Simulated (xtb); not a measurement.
**C3H10PSi− (SMILES C[Si](C)(C)[PH-]): GFN1-xTB**

Wanted: a geometry optimisation of C3H10PSi−. 

The results are computed with xtb 6.7.1.

2 further runs of the same task are left out: 2 set aside as unsound or not needed.

## 1. The structure to begin with

C3H10PSi−: 15 atoms, total charge -1, spin state singlet. As SMILES, `C[Si](C)(C)[PH-]`. All atoms were displaced at random from a relaxed shape. The run starts from this shape.

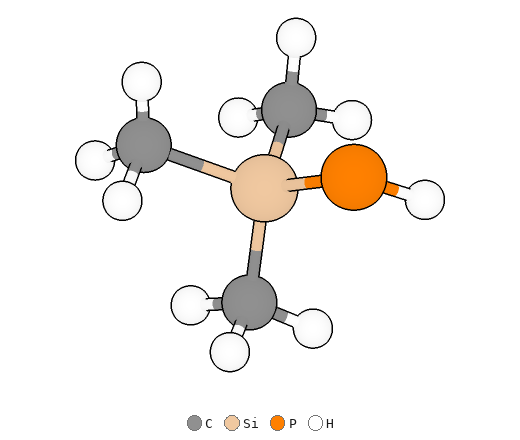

Viewed from a chosen angle; carbon grey, silicon light orange, phosphorus orange, hydrogen white.

## 2. A structure relaxation at GFN1-xTB

The input, input.inp:

```
$opt
   hessian=old
$end
```

The input, start.xyz:

```xyz
15

C     -1.74025     0.09781     0.09628
Si     0.09440     0.31709    -0.30332
C      0.93848     0.21506     1.45002
C      0.72748    -1.36629    -1.12131
P      0.65302     1.93008    -1.44826
H     -2.14452     0.96599     0.62020
H     -2.00155    -0.92181     0.66660
H     -2.31680     0.06311    -0.84062
H      0.74118     1.02785     2.10777
H      2.04616     0.27158     1.39050
H      0.62027    -0.67500     1.99292
H      0.30093    -2.21472    -0.58951
H      0.07513    -1.40344    -2.14484
H      1.70491    -1.42538    -1.24709
H      0.23058     2.81976    -0.54178
```

The run is started by

```bash
xtb start.xyz --opt normal --gfn 1 -I input.inp --chrg -1 | tee xtb.out
```

The log of the run:

```text
* xtb version 6.7.1
   ID    Z sym.   atoms
    1    6 C      1, 3, 4
    2   14 Si     2
    3   15 P      5
    4    1 H      6-15

           -------------------------------------------------
          |                Calculation Setup                |
           -------------------------------------------------

          program call               : xtb start.xyz --opt normal --gfn 1 -I input.inp --chrg -1
          coordinate file            : start.xyz
          omp threads                :                     1

           -------------------------------------------------
          |                 G F N 1 - x T B                 |
           -------------------------------------------------

      * Hamiltonian:
        H0-scaling (s, p, d)           1.850000    2.250000    2.000000
        zeta-weighting                 0.000000
      * Dispersion:
        s8                             2.400000
        a1                             0.630000
        a2                             5.000000
        s9                             0.000000
      * Repulsion:
        kExp                           1.500000
        rExp                           1.000000
      * Coulomb:
        alpha                          2.000000
        third order                    atomic
        anisotropic                    false
      * Halogen bond correction:
        rad-scale                      1.300000
        damping                        0.440000

          ...................................................
          :                      SETUP                      :
          :.................................................:
          :  # basis functions                  52          :
          :  # atomic orbitals                  50          :
          :  # shells                           32          :
          :  # electrons                        32          :
          :  # halogen bonds                     0          :
          :  max. iterations                   250          :
          :  Hamiltonian                  GFN1-xTB          :
          :  restarted?                      false          :
          :  GBSA solvation                  false          :
          :  PC potential                    false          :
          :  electronic temp.          300.0000000     K    :
          :  accuracy                    1.0000000          :
          :  -> integral cutoff          0.2500000E+02      :
          :  -> integral neglect         0.1000000E-07      :
          :  -> SCF convergence          0.1000000E-05 Eh   :
          :  -> wf. convergence          0.2000000E-04 e    :
          :  Broyden damping             0.4000000          :
          :  net charge                         -1          :
          :  unpaired electrons                  0          :
          ...................................................

 iter      E             dE          RMSdq      gap      omega  full diag
   1    -16.5658109 -0.165658E+02  0.756E+00    3.82       0.0  T
   2    -16.5840382 -0.182273E-01  0.461E+00    4.50       1.0  T
   3    -16.5432597  0.407785E-01  0.162E+00    3.43       1.0  T
[... 7 lines of this table left out ...]
  11    -16.5934978  0.135003E-12  0.130E-05    4.17    1988.0  T

   *** convergence criteria satisfied after 11 iterations ***

         #    Occupation            Energy/Eh            Energy/eV
      -------------------------------------------------------------
         1        2.0000           -0.4684328             -12.7467
       ...           ...                  ...                  ...
        10        2.0000           -0.3194541              -8.6928
        11        2.0000           -0.3112300              -8.4690
        12        2.0000           -0.2563852              -6.9766
[... 8 lines of this table left out ...]
        21                          0.0758946               2.0652
       ...                                ...                  ...
        50                          2.1714050              59.0869
      -------------------------------------------------------------
                  HL-Gap            0.1534016 Eh            4.1743 eV
             Fermi-level           -0.0483258 Eh           -1.3150 eV

 SCC (total)                   0 d,  0 h,  0 min,  0.031 sec
 SCC setup                      ...        0 min,  0.000 sec (  0.463%)
 Dispersion                     ...        0 min,  0.000 sec (  0.211%)
 classical contributions        ...        0 min,  0.000 sec (  0.078%)
 integral evaluation            ...        0 min,  0.009 sec ( 28.453%)
 iterations                     ...        0 min,  0.010 sec ( 30.668%)
 molecular gradient             ...        0 min,  0.012 sec ( 39.369%)
 printout                       ...        0 min,  0.000 sec (  0.708%)

[... 3 lines left out ...]
         :: total energy             -16.379262430168 Eh    ::
[... 38 lines left out ...]
          :   energy convergence         0.5000000E-05 Eh   :
          :   grad. convergence          0.1000000E-02 Eh/α :
[... 26 lines left out ...]
 * total energy  :   -16.3792624 Eh     change       -0.1307399E-11 Eh
[... 16 lines left out ...]
 * total energy  :   -16.4089178 Eh     change       -0.2965541E-01 Eh
[... 18 lines left out ...]
 * total energy  :   -16.4136931 Eh     change       -0.4775289E-02 Eh
[... 18 lines left out ...]
 * total energy  :   -16.4149055 Eh     change       -0.1212419E-02 Eh
[... 18 lines left out ...]
 * total energy  :   -16.4152447 Eh     change       -0.3391260E-03 Eh
[... 17 lines left out ...]
 * total energy  :   -16.4153958 Eh     change       -0.1511171E-03 Eh
[... 17 lines left out ...]
 * total energy  :   -16.4154789 Eh     change       -0.8312913E-04 Eh
[... 17 lines left out ...]
 * total energy  :   -16.4155116 Eh     change       -0.3271917E-04 Eh
[... 17 lines left out ...]
 * total energy  :   -16.4155295 Eh     change       -0.1789958E-04 Eh
[... 17 lines left out ...]
 * total energy  :   -16.4155366 Eh     change       -0.7067175E-05 Eh
[... 16 lines left out ...]
 * total energy  :   -16.4155377 Eh     change       -0.1113881E-05 Eh
[... 4 lines left out ...]
   *** GEOMETRY OPTIMIZATION CONVERGED AFTER 11 ITERATIONS ***
[... 2 lines left out ...]
 total energy gain   :        -0.0362753 Eh      -22.7631 kcal/mol
[... 15 lines left out ...]
 final structure:
[... 39 lines left out ...]
          |                Final Singlepoint                |
[... 19 lines left out ...]
          :  -> SCF convergence          0.1000000E-05 Eh   :
          :  -> wf. convergence          0.2000000E-04 e    :
[... 10 lines left out ...]
   *** convergence criteria satisfied after 3 iterations ***
[... 16 lines left out ...]
 SCC (total)                   0 d,  0 h,  0 min,  0.014 sec
 SCC setup                      ...        0 min,  0.000 sec (  0.633%)
 Dispersion                     ...        0 min,  0.000 sec (  0.318%)
 classical contributions        ...        0 min,  0.000 sec (  0.111%)
 integral evaluation            ...        0 min,  0.004 sec ( 30.285%)
 iterations                     ...        0 min,  0.001 sec (  9.013%)
 molecular gradient             ...        0 min,  0.008 sec ( 58.630%)
 printout                       ...        0 min,  0.000 sec (  0.963%)

         :::::::::::::::::::::::::::::::::::::::::::::::::::::
         ::                     SUMMARY                     ::
         :::::::::::::::::::::::::::::::::::::::::::::::::::::
         :: total energy             -16.415537719441 Eh    ::
         :: gradient norm              0.000374003726 Eh/a0 ::
         :: HOMO-LUMO gap              3.933571011257 eV    ::
         ::.................................................::
         :: SCC energy               -16.601539962658 Eh    ::
         :: -> electrostatic           0.100055312216 Eh    ::
         :: repulsion energy           0.192338874709 Eh    ::
         :: dispersion energy         -0.006336631492 Eh    ::
         :: halogen bond corr.         0.000000000000 Eh    ::
         :: add. restraining           0.000000000000 Eh    ::
         :: total charge              -1.000000000000 e     ::
         :::::::::::::::::::::::::::::::::::::::::::::::::::::

           -------------------------------------------------
          |                Property Printout                |
           -------------------------------------------------

    * Orbital Energies and Occupations

         #    Occupation            Energy/Eh            Energy/eV
      -------------------------------------------------------------
         1        2.0000           -0.4742852             -12.9060
       ...           ...                  ...                  ...
         4        2.0000           -0.4285597             -11.6617
         5        2.0000           -0.3490891              -9.4992
         6        2.0000           -0.3355003              -9.1294
[... 20 lines of this table left out ...]
        27                          0.1307035               3.5566
       ...                                ...                  ...
        50                          1.9445159              52.9130
      -------------------------------------------------------------
                  HL-Gap            0.1445561 Eh            3.9336 eV
             Fermi-level           -0.0626230 Eh           -1.7041 eV

  Mulliken/CM5 charges         n(s)   n(p)   n(d)
     1C    -0.18367 -0.29848   1.011  3.172  0.000
     2Si   -0.08488 -0.22108   1.232  2.049  0.804
     3C    -0.18348 -0.29824   1.011  3.172  0.000
[... 11 lines of this table left out ...]
    15H    -0.06011  0.02290   1.060  0.000  0.000

Wiberg/Mayer (AO) data.
largest (>0.10) Wiberg bond orders for each atom

 ---------------------------------------------------------------------------
     #   Z sym  total        # sym  WBO       # sym  WBO       # sym  WBO
 ---------------------------------------------------------------------------
     1   6 C    3.918 --     7 H    0.969     8 H    0.967     6 H    0.966
                             2 Si   0.924
     2  14 Si   4.989 --     5 P    1.861     4 C    0.966     3 C    0.925
                             1 C    0.924
     3   6 C    3.918 --    11 H    0.969    10 H    0.967     9 H    0.966
                             2 Si   0.925
     4   6 C    3.923 --    12 H    0.967    13 H    0.966    14 H    0.966
                             2 Si   0.966
     5  15 P    2.930 --     2 Si   1.861    15 H    0.916
     6   1 H    1.012 --     1 C    0.966
     7   1 H    1.007 --     1 C    0.969
[... 7 lines of this table left out ...]
    15   1 H    1.006 --     5 P    0.916
 ---------------------------------------------------------------------------

Topologies differ in total number of bonds
Writing topology from bond orders to xtbtopo.mol

 dipole moment from electron density (au)
     X       Y       Z
  -0.7729  -1.8058   1.6569  total (Debye):    6.532

           -------------------------------------------------
          |                Geometry Summary                 |
           -------------------------------------------------

      molecular mass/u    :      105.1708759
   center of mass at/Å    :        0.2262907       0.5423629      -0.4878584
  moments of inertia/u·Å² :        0.1558926E+03   0.2612398E+03   0.2647499E+03
rotational constants/cm⁻¹ :        0.1081362E+00   0.6452933E-01   0.6367380E-01

 * 10 selected distances

     #   Z          #   Z                                           value/Å
     2  14 Si       5  15 P                                       2.1005250 (max)
     1   6 C        6   1 H                                       1.0971333
     1   6 C        7   1 H                                       1.0965856 (min)
     1   6 C        8   1 H                                       1.0969155
     3   6 C        9   1 H                                       1.0970696
     3   6 C       10   1 H                                       1.0969470
     3   6 C       11   1 H                                       1.0967512
     4   6 C       12   1 H                                       1.0967659
     4   6 C       13   1 H                                       1.0970279
     4   6 C       14   1 H                                       1.0970369

 * 2 distinct bonds (by element types)

   Z      Z             #   av. dist./Å        max./Å        min./Å
   1 H    6 C           9     1.0969148     1.0971333     1.0965856
  14 Si  15 P           1     2.1005250     2.1005250     2.1005250

optimized geometry written to: xtbopt.xyz

           -------------------------------------------------
          | TOTAL ENERGY              -16.415537719441 Eh   |
          | GRADIENT NORM               0.000374003726 Eh/α |
          | HOMO-LUMO GAP               3.933571011257 eV   |
           -------------------------------------------------

------------------------------------------------------------------------
------------------------------------------------------------------------
 total:
 * wall-time:     0 d,  0 h,  0 min,  0.247 sec
 *  cpu-time:     0 d,  0 h,  0 min,  0.235 sec
 * ratio c/w:     0.950 speedup
 SCF:
 * wall-time:     0 d,  0 h,  0 min,  0.031 sec
 *  cpu-time:     0 d,  0 h,  0 min,  0.019 sec
 * ratio c/w:     0.611 speedup
 ANC optimizer:
 * wall-time:     0 d,  0 h,  0 min,  0.205 sec
 *  cpu-time:     0 d,  0 h,  0 min,  0.205 sec
 * ratio c/w:     0.999 speedup
```

Standard error:

```text
normal termination of xtb
```

It also wrote xtbopt.xyz:

```text
15
 energy: -16.415537719441 gnorm: 0.000374003726 xtb: 6.7.1
C           -1.75861241766295        0.05307900674796        0.15469617920557
Si           0.14245427849790        0.40737664448138       -0.31439440770560
C            0.89779352891819        0.15135722564319        1.50812794686067
C            0.63676145613211       -1.28387323759637       -1.16517326510982
P            0.75013044221479        1.94179610096160       -1.61381388380608
H           -2.19060858556528        0.87166178197185        0.74376566022287
H           -1.92163223582041       -0.86145203229618        0.73741155759866
H           -2.38824772840020       -0.03293457401621       -0.73938687417769
H            0.63241981789710        0.97987490940254        2.17648168100912
H            1.99425945726768        0.12270535735700        1.49283060997287
H            0.56979387969769       -0.76538440079501        2.01296848997832
H            0.34588711380710       -2.16451422996211       -0.57971722804078
H            0.17333267725100       -1.40753042758621       -2.15178998534964
H            1.71807332400401       -1.37042426706440       -1.32876801736897
H            0.32761499176134        3.05995214275110       -0.84567846328960
```

Wall time 0.27 s (1 thread of Intel Xeon at 2.70GHz, shared host).

Step by step:

| step | energy from the first frame kept (eV) |
| --- | --- |
| 0 | 0.0000 |
| 1 | -0.8070 |
| 2 | -0.9369 |
| 3 | -0.9699 |
| 4 | -0.9791 |
| 5 | -0.9832 |
| 6 | -0.9855 |
| 7 | -0.9864 |
| 8 | -0.9869 |
| 9 | -0.9871 |
| 10 | -0.9871 |

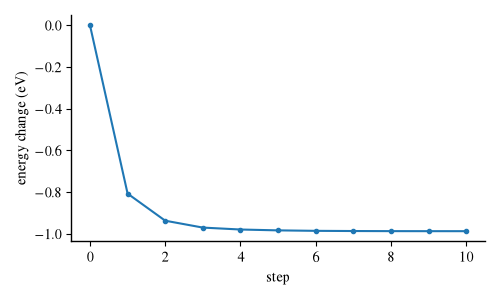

Energy along the run.

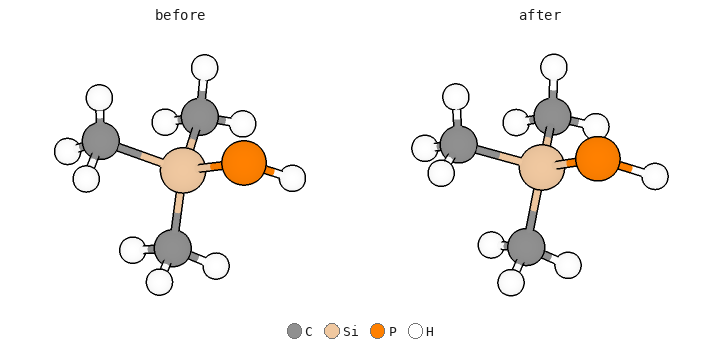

Before and after, at one scale.

After the run. Bond lengths: C1–Si2 1.990 Å, Si2–C3 1.989 Å, Si2–C4 1.957 Å, Si2–P5 2.101 Å, C1–H6 1.097 Å, C1–H7 1.097 Å, C1–H8 1.097 Å, C3–H9 1.097 Å, C3–H10 1.097 Å, C3–H11 1.097 Å, C4–H12 1.097 Å, C4–H13 1.097 Å, C4–H14 1.097 Å, P5–H15 1.421 Å. Some angles: C1–Si2–C3 97.1°, C1–Si2–C4 101.0°, C1–Si2–P5 123.5°, C3–Si2–C4 101.0°, C3–Si2–P5 123.4°, C4–Si2–P5 106.8°, Si2–C1–H6 111.7°, Si2–C1–H7 114.6°, Si2–C1–H8 111.7°, Si2–C3–H9 111.7°.

## 3. Outcome

At GFN1-xTB:

```
               quantity          value
total energy at the end   -16.41554 Eh
            HOMO energy       -3.67 eV
            LUMO energy        0.26 eV
          HOMO–LUMO gap        3.93 eV
      dispersion energy  -16.64 kJ/mol
```

What this shows: At the final geometry: Bond lengths: C1–Si2 1.990 Å, Si2–C3 1.989 Å, Si2–C4 1.957 Å, Si2–P5 2.101 Å, C1–H6 1.097 Å, C1–H7 1.097 Å, C1–H8 1.097 Å, C3–H9 1.097 Å, C3–H10 1.097 Å, C3–H11 1.097 Å, C4–H12 1.097 Å, C4–H13 1.097 Å, C4–H14 1.097 Å, P5–H15 1.421 Å. Some angles: C1–Si2–C3 97.1°, C1–Si2–C4 101.0°, C1–Si2–P5 123.5°, C3–Si2–C4 101.0°, C3–Si2–P5 123.4°, C4–Si2–P5 106.8°, Si2–C1–H6 111.7°, Si2–C1–H7 114.6°, Si2–C1–H8 111.7°, Si2–C3–H9 111.7°. The optimisation took 11 steps and changed the energy by -0.987 eV. Mulliken charges run from -0.26 on P5 to -0.00 on H12.
